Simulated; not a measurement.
# The band structure of WBr₂

A single layer of WBr₂ with a hexagonal cell, 3.6 Å from its lowest to its highest nuclei; a = 3.231 Å in the plane. The bands below were calculated with the PBEsol functional (a plane-wave cutoff of 420 eV and 9 × 9 × 1 k-points). Dots are the computed points. Zero is the Fermi level.

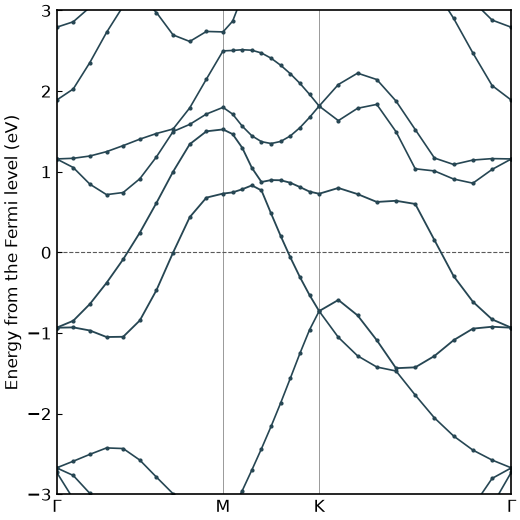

There is no gap: two bands pass through the Fermi level on the path. The lowest of them runs from −1.44 eV between K and Γ (about 40 % of the way from K) to 0.83 eV between M and K (about 30 % of the way from M). Another, higher up, runs from −0.93 eV at Γ to 1.53 eV at M. Spin–orbit coupling is left out.

The run (SCF and bands, PBEsol, WBr2, 3 atoms, k-mesh 9×9×1, cutoff 420 eV) took 4.4 s on 8 threads of Arm Neoverse V2, shared host.
